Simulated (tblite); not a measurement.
Geometry relaxation of C6H10OSSi (part 1 of 4)

C6H10OSSi, SMILES C=C1[SiH2]SC(C)(C)C1=O, computed with GFN2-xTB geometry optimisation, gas phase (tblite 0.8.0).

It belongs to a series of runs on one base structure; here: ring closed by a new C-C bond.

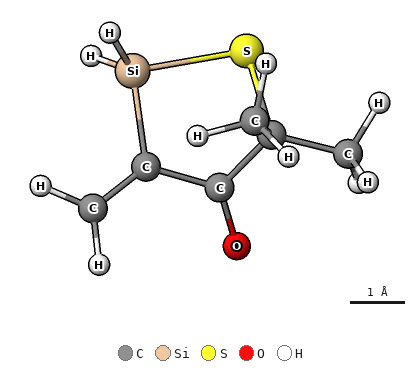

*The starting structure (ball-and-stick view, seen at a tilt).*

Bond lengths as drawn: C–C 1.33 to 1.53 Å, C–H 1.08 to 1.12 Å, C–O 1.28 Å, C–S 1.84 Å, C–Si 1.84 Å, H–Si 1.44 to 1.47 Å and S–Si 2.18 Å.

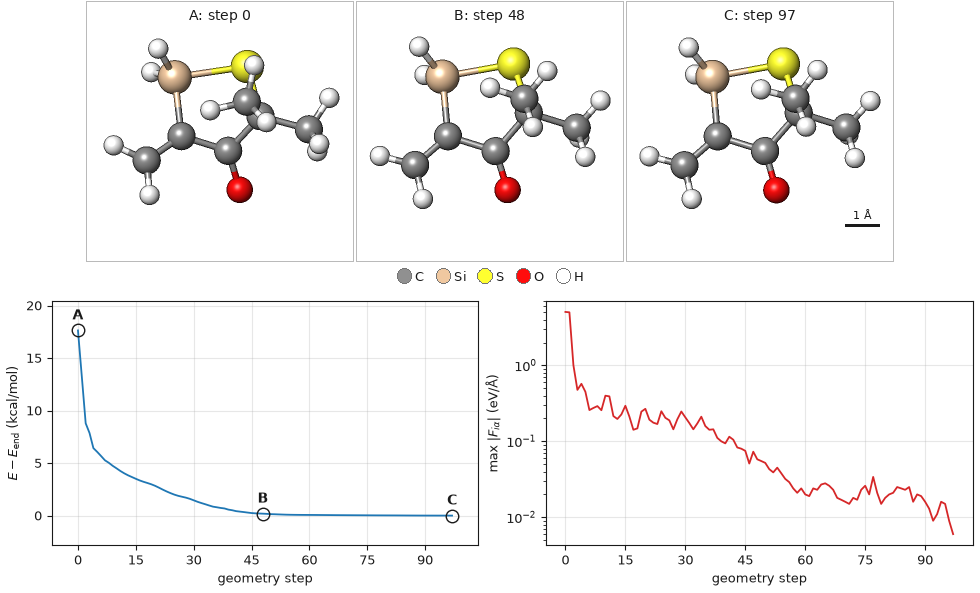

*Frames of the relaxation (ball-and-stick view, seen at a tilt) above the curves, on which the letters mark them (steps are counted from 0).*

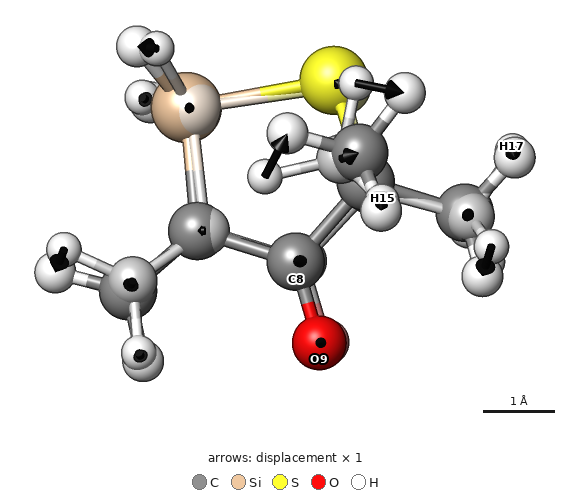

*Start (faint) and end (solid) with the displacements as black arrows, at true length (ball-and-stick view, seen at a tilt). The two geometries are laid on each other by the best rigid fit.*

After 97 geometry steps the energy has fallen by 17.6 kcal/mol. Largest force component: 5.1 eV/Å at the start, 0.006 eV/Å at the end. O9 moves most after the best rigid fit: 0.85 Å. Largest moves by element: O 0.85 Å, H 0.76 Å, C 0.36 Å, S 0.16 Å, Si 0.12 Å. Among the contacts that change: C8–O9 1.285 → 1.207 Å, C5–C8 1.466 → 1.524 Å, Si3–S4 2.182 → 2.137 Å, C2–Si3 1.844 → 1.878 Å. Among the angles that change: C1–C2–C8 127.7° → 119.0°, C1–C2–Si3 121.8° → 127.4°, S4–C5–C8 105.0° → 110.2°. (Atoms are counted from 1 in the order of the input.)

The input and output of the run follow.

Input:
```
{"job": {"kind": "relax", "xc": "GFN2-xTB", "basis": "xTB"}, "charge": 0, "multiplicity": 1}
C      2.257400    -1.123800    -0.922600
C      1.402500    -0.401200    -0.201400
Si     1.679300     1.392200     0.124300
S     -0.280300     1.660200     1.046100
C     -0.913200     0.090800     0.335100
C     -1.053600     0.399400    -1.156500
C     -2.200900    -0.334100     0.949300
C      0.193800    -0.861300     0.471700
O      0.100400    -1.981300     1.093900
H      3.124900    -0.654600    -1.356700
H      2.123100    -2.175600    -1.125800
H      1.701100     2.152200    -1.133800
H      2.756200     1.681300     1.032400
H     -0.077100     0.171000    -1.653000
H     -1.809600    -0.285000    -1.565000
H     -1.347600     1.462200    -1.225500
H     -2.770800     0.588400     1.236200
H     -2.095300    -0.907900     1.880100
H     -2.800100    -0.863600     0.179100
```

The first line tells a small driver script what to run in tblite; the rest is the geometry in Å.

Launched with:
```bash
OMP_NUM_THREADS=1 python <driver script> task.json out
```

Output:
```
step      E/eV     max force
  0    -733.39408    5.518
  1    -733.58492    5.833
  2    -733.77739    1.044
  3    -733.81769    0.516
  4    -733.87991    0.606
  5    -733.89566    0.455
  6    -733.91269    0.345
  7    -733.93026    0.341
  8    -733.94043    0.328
  9    -733.95283    0.317
 10    -733.96331    0.405
 11    -733.97431    0.403
 12    -733.98390    0.249
 13    -733.99222    0.224
 14    -733.99936    0.233
 15    -734.00647    0.294
 16    -734.01323    0.223
 17    -734.01888    0.195
 18    -734.02381    0.178
 19    -734.02908    0.247
 20    -734.03547    0.276
 21    -734.04313    0.219
 22    -734.05124    0.202
 23    -734.05881    0.194
 24    -734.06568    0.252
 25    -734.07187    0.223
 26    -734.07684    0.197
 27    -734.08065    0.152
 28    -734.08434    0.204
 29    -734.08914    0.247
 30    -734.09521    0.215
 31    -734.10135    0.188
 32    -734.10661    0.153
 33    -734.11147    0.187
 34    -734.11659    0.228
 35    -734.12147    0.169
 36    -734.12402    0.184
 37    -734.12683    0.155
 38    -734.12892    0.124
 39    -734.13363    0.100
 40    -734.13628    0.106
 41    -734.14001    0.130
 42    -734.14195    0.114
 43    -734.14384    0.087
 44    -734.14592    0.104
 45    -734.14788    0.097
 46    -734.14907    0.059
 47    -734.14978    0.104
 48    -734.15045    0.069
 49    -734.15122    0.071
 50    -734.15240    0.056
 51    -734.15283    0.054
 52    -734.15347    0.051
 53    -734.15404    0.055
 54    -734.15460    0.047
 55    -734.15495    0.037
 56    -734.15519    0.033
 57    -734.15538    0.028
 58    -734.15552    0.024
 59    -734.15560    0.027
 60    -734.15567    0.022
 61    -734.15575    0.022
 62    -734.15586    0.027
 63    -734.15599    0.027
 64    -734.15612    0.037
 65    -734.15625    0.036
 66    -734.15638    0.028
 67    -734.15651    0.030
 68    -734.15662    0.027
 69    -734.15671    0.020
 70    -734.15680    0.020
 71    -734.15689    0.020
 72    -734.15697    0.021
 73    -734.15705    0.020
 74    -734.15713    0.026
 75    -734.15723    0.029
 76    -734.15732    0.021
 77    -734.15740    0.035
 78    -734.15747    0.022
 79    -734.15753    0.019
 80    -734.15759    0.022
 81    -734.15764    0.023
 82    -734.15769    0.025
 83    -734.15775    0.027
 84    -734.15784    0.026
 85    -734.15794    0.026
 86    -734.15802    0.026
 87    -734.15810    0.021
 88    -734.15817    0.022
 89    -734.15823    0.020
 90    -734.15827    0.020
 91    -734.15829    0.014
 92    -734.15831    0.010
 93    -734.15834    0.012
 94    -734.15836    0.019
 95    -734.15837    0.018
 96    -734.15839    0.012
 97    -734.15840    0.008
```

Trajectory as extended XYZ (Å, eV, eV/Å), 43 of the 98 frames kept, from step=0 to step=97:
```
19
Properties=species:S:1:pos:R:3:forces:R:3 step=0 energy=-733.39408
C     2.2574   -1.1238   -0.9226   -0.1320  -0.2630   0.1400
C     1.4025   -0.4012   -0.2014    0.9380  -0.6810  -0.0720
Si    1.6793    1.3922    0.1243   -0.6530   1.1130   0.0870
S    -0.2803    1.6602    1.0461    0.6970   0.3630   0.5290
C    -0.9132    0.0908    0.3351    0.1510   0.5290  -0.5320
C    -1.0536    0.3994   -1.1565   -0.0570  -0.2810  -0.3300
C    -2.2009   -0.3341    0.9493   -1.6160   0.7160   0.4990
C     0.1938   -0.8613    0.4717    0.1220  -5.0590   2.2000
O     0.1004   -1.9813    1.0939    0.4000   3.9450  -2.1380
H     3.1249   -0.6546   -1.3567    0.0080  -0.0710  -0.0290
H     2.1231   -2.1756   -1.1258   -0.0830   0.0180   0.0370
H     1.7011    2.1522   -1.1338    0.0970  -0.0080   0.1340
H     2.7562    1.6813    1.0324    0.1600   0.0720   0.2250
H    -0.0771    0.1710   -1.6530   -1.0260   0.5920   0.0510
H    -1.8096   -0.2850   -1.5650    0.1800   0.4630  -0.2200
H    -1.3476    1.4622   -1.2255    0.0750  -0.7140  -0.5390
H    -2.7708    0.5884    1.2362    0.2840  -0.7120  -0.3000
H    -2.0953   -0.9079    1.8801    0.1630  -0.0440  -0.5680
H    -2.8001   -0.8636    0.1791    0.2920   0.0210   0.8250
19
Properties=species:S:1:pos:R:3:forces:R:3 step=2 energy=-733.77739
C     2.2587   -1.1308   -0.9225    0.2190  -0.1780  -0.0700
C     1.4187   -0.4121   -0.1975    0.3510  -0.0010   0.3660
Si    1.6654    1.4130    0.1267   -0.2750   0.3210   0.1640
S    -0.2655    1.6668    1.0579    0.3460   0.1090   0.4130
C    -0.9100    0.0990    0.3267   -0.0230  -0.0070   0.0270
C    -1.0553    0.3937   -1.1617   -0.1670  -0.0510   0.0360
C    -2.2285   -0.3200    0.9574    0.1010   0.1690  -0.0190
C     0.2009   -0.9049    0.4824    0.0680  -1.0060   0.2720
O     0.1037   -1.9568    1.0820    0.1040   0.6560  -0.3560
H     3.1246   -0.6569   -1.3577    0.0100  -0.1230  -0.0670
H     2.1214   -2.1764   -1.1251   -0.0690  -0.1790  -0.0030
H     1.7034    2.1527   -1.1314    0.0790   0.0880   0.0020
H     2.7591    1.6830    1.0370   -0.0010   0.0600   0.0870
H    -0.0982    0.1839   -1.6531   -0.4340   0.3780  -0.1920
H    -1.8068   -0.2755   -1.5709   -0.0660   0.1810  -0.2950
H    -1.3463    1.4467   -1.2383   -0.0320  -0.3910  -0.5070
H    -2.7678    0.5766    1.2310   -0.2790   0.1310   0.0070
H    -2.0919   -0.9090    1.8680    0.0970  -0.0390  -0.3320
H    -2.7952   -0.8640    0.1968   -0.0300  -0.1160   0.4670
19
Properties=species:S:1:pos:R:3:forces:R:3 step=5 energy=-733.89566
C     2.2728   -1.1457   -0.9219   -0.2170   0.2150   0.3280
C     1.4550   -0.4155   -0.1642    0.2330  -0.1730  -0.1350
Si    1.6481    1.4381    0.1412    0.2530  -0.1720  -0.0230
S    -0.2396    1.6706    1.1010   -0.1690  -0.2470   0.1380
C    -0.9042    0.1006    0.3260    0.0840   0.0420  -0.0360
C    -1.0715    0.3858   -1.1581   -0.0320   0.0640  -0.1520
C    -2.2247   -0.2988    0.9593    0.0160   0.0050   0.0340
C     0.2156   -0.9300    0.4754    0.0660   0.4490   0.0340
O     0.1077   -1.9593    1.0819   -0.0180  -0.3010   0.0440
H     3.1295   -0.6707   -1.3673    0.0970  -0.1410  -0.0940
H     2.1148   -2.1922   -1.1245   -0.0290  -0.0230   0.0300
H     1.7114    2.1622   -1.1296    0.0240   0.0480   0.0780
H     2.7568    1.6906    1.0451   -0.0500   0.0970   0.0370
H    -0.1353    0.2203   -1.6769    0.0930   0.0410  -0.2290
H    -1.8176   -0.2608   -1.6013   -0.1520  -0.0870  -0.0730
H    -1.3560    1.4186   -1.2907   -0.2570   0.2080  -0.1770
H    -2.7930    0.5861    1.2309   -0.0180   0.0090   0.0100
H    -2.0793   -0.9134    1.8405    0.1430   0.0220   0.1360
H    -2.8002   -0.8772    0.2409   -0.0660  -0.0570   0.0480
19
Properties=species:S:1:pos:R:3:forces:R:3 step=7 energy=-733.93026
C     2.2773   -1.1496   -0.9108   -0.0150   0.0240   0.0750
C     1.4720   -0.4167   -0.1487    0.0440  -0.0610  -0.0790
Si    1.6594    1.4336    0.1452   -0.0490  -0.0020   0.0300
S    -0.2407    1.6522    1.1274    0.1140  -0.1720  -0.0940
C    -0.8974    0.1045    0.3216   -0.1610   0.0280  -0.1690
C    -1.0804    0.3889   -1.1701   -0.0070   0.1380  -0.2280
C    -2.2210   -0.2919    0.9626   -0.0360  -0.1280   0.0190
C     0.2258   -0.9217    0.4832   -0.0840  -0.1880   0.1370
O     0.1093   -1.9670    1.0762    0.0250   0.2750  -0.2000
H     3.1361   -0.6890   -1.3765   -0.0080  -0.1370   0.0070
H     2.1100   -2.1961   -1.1205   -0.0350   0.0410   0.0860
H     1.7163    2.1697   -1.1223    0.0060   0.0070   0.1180
H     2.7528    1.7018    1.0522    0.0640   0.1180   0.1200
H    -0.1432    0.2377   -1.7041   -0.0550   0.0060  -0.0850
H    -1.8326   -0.2615   -1.6177    0.0690   0.0050   0.1070
H    -1.3804    1.4230   -1.3244   -0.1560  -0.0090   0.0190
H    -2.8034    0.5903    1.2317    0.1430  -0.1040  -0.0020
H    -2.0628   -0.9123    1.8408    0.1150   0.1390   0.1310
H    -2.8069   -0.8865    0.2618    0.0270   0.0200   0.0080
19
Properties=species:S:1:pos:R:3:forces:R:3 step=9 energy=-733.95283
C     2.2821   -1.1540   -0.8994    0.0630  -0.1080  -0.0930
C     1.4839   -0.4178   -0.1389   -0.1020   0.0990   0.0090
Si    1.6682    1.4281    0.1511   -0.0450   0.1120   0.1270
S    -0.2356    1.6254    1.1415    0.1590   0.0140  -0.1300
C    -0.9014    0.1082    0.3061   -0.0850  -0.0820  -0.1500
C    -1.0883    0.3996   -1.1925   -0.0340   0.0210   0.0290
C    -2.2186   -0.2946    0.9659    0.0610  -0.0630  -0.0490
C     0.2290   -0.9144    0.4895   -0.1020  -0.1550  -0.2570
O     0.1106   -1.9660    1.0651   -0.0410   0.1650  -0.0190
H     3.1412   -0.7131   -1.3833   -0.0120  -0.0620   0.0630
H     2.1036   -2.1964   -1.1109   -0.0560  -0.0500   0.1020
H     1.7206    2.1763   -1.1081   -0.0030   0.0060   0.0940
H     2.7529    1.7191    1.0656    0.0260   0.0900   0.0880
H    -0.1516    0.2515   -1.7325   -0.1210   0.0390  -0.0140
H    -1.8405   -0.2629   -1.6237    0.1060   0.0130   0.0700
H    -1.4115    1.4286   -1.3495   -0.0560  -0.0700   0.0790
H    -2.8018    0.5869    1.2327    0.1320  -0.0720   0.0140
H    -2.0412   -0.9015    1.8516    0.0880   0.1460   0.0540
H    -2.8114   -0.8937    0.2775    0.0230  -0.0430  -0.0150
19
Properties=species:S:1:pos:R:3:forces:R:3 step=12 energy=-733.98390
C     2.2863   -1.1663   -0.8879   -0.0620  -0.0260  -0.0290
C     1.4927   -0.4121   -0.1366   -0.0380   0.0230  -0.1710
Si    1.6816    1.4321    0.1748    0.1440  -0.0360   0.0210
S    -0.2162    1.5919    1.1443   -0.1760   0.1340  -0.0040
C    -0.9107    0.1031    0.2693    0.1760  -0.0050   0.1000
C    -1.1042    0.4153   -1.2175   -0.0650  -0.0940   0.1160
C    -2.2065   -0.3053    0.9634    0.0750   0.0660  -0.0420
C     0.2214   -0.9140    0.4589    0.0440   0.1170  -0.2150
O     0.1043   -1.9524    1.0512   -0.0750  -0.1330   0.0600
H     3.1496   -0.7534   -1.3834    0.0610   0.0020   0.0880
H     2.0862   -2.2066   -1.0833   -0.0650  -0.0980   0.0710
H     1.7260    2.1870   -1.0761    0.0110   0.0460   0.0200
H     2.7553    1.7549    1.0957   -0.0230   0.0270   0.0490
H    -0.1771    0.2767   -1.7730   -0.0330   0.1030   0.0230
H    -1.8414   -0.2672   -1.6258   -0.0860  -0.1020  -0.1120
H    -1.4623    1.4305   -1.3709   -0.0060   0.0120   0.0980
H    -2.7821    0.5748    1.2355    0.0070   0.0790  -0.0290
H    -1.9985   -0.8679    1.8724    0.0710   0.0070  -0.0930
H    -2.8142   -0.9119    0.2966    0.0410  -0.1220   0.0480
19
Properties=species:S:1:pos:R:3:forces:R:3 step=14 energy=-733.99936
C     2.2849   -1.1759   -0.8871   -0.0240  -0.0100  -0.0120
C     1.4922   -0.4071   -0.1497    0.0070  -0.0790  -0.1600
Si    1.6947    1.4341    0.1892   -0.0040  -0.0940  -0.0580
S    -0.2161    1.5881    1.1411   -0.1230   0.0900  -0.0390
C    -0.9056    0.0998    0.2570   -0.0030   0.1090   0.0630
C    -1.1168    0.4165   -1.2213   -0.0510  -0.0320  -0.0680
C    -2.1952   -0.3071    0.9585   -0.0160   0.0440   0.0360
C     0.2184   -0.9163    0.4299    0.0530   0.0230   0.2260
O     0.0962   -1.9456    1.0440    0.0400  -0.0080  -0.1630
H     3.1574   -0.7726   -1.3748    0.0640  -0.0470   0.0710
H     2.0724   -2.2190   -1.0636   -0.0290  -0.0160   0.0270
H     1.7292    2.1953   -1.0583    0.0320   0.0500   0.0110
H     2.7561    1.7746    1.1154    0.0000  -0.0090   0.0620
H    -0.1942    0.2966   -1.7884    0.0090   0.0910   0.0320
H    -1.8451   -0.2759   -1.6329   -0.0760  -0.0600  -0.0690
H    -1.4859    1.4291   -1.3699   -0.0340  -0.0120   0.1110
H    -2.7694    0.5735    1.2341   -0.0130   0.0720  -0.0910
H    -1.9725   -0.8494    1.8753    0.0570  -0.0650  -0.0700
H    -2.8105   -0.9294    0.3089    0.1130  -0.0480   0.0910
```

Time and hardware: the GFN2-xTB geometry optimisation behind this (19 atoms in its input) took 1.5 s of wall time on one thread of Arm Neoverse N1, with a peak memory of 0.18 GiB. The host was shared with other jobs.
